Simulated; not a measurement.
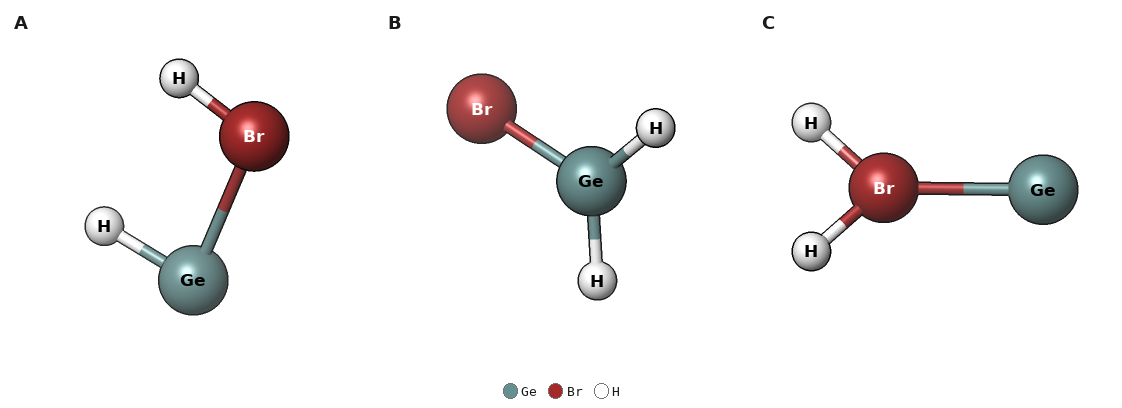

3 stationary structures of one formula. State: charge +1, singlet. Geometries: PBE0-D4/def2-TZVP. Electronic energies: B3LYP-D4/def2-TZVPP, without zero-point energy. No frequency run is at hand to confirm each as a minimum.

Which is lowest in energy, and by how much?

Answer. B is lowest; A lies 46.4 kJ/mol above it, C lies 422.9 kJ/mol above it.

Timing: 3 timed runs behind this (B3LYP-D4/def2-TZVPP; inputs of 4 atoms) needed 1.1 to 1.2 s of wall time each, on 2 threads of Intel Xeon 6975P-C. The hosts were shared with other jobs. The program was a development build.
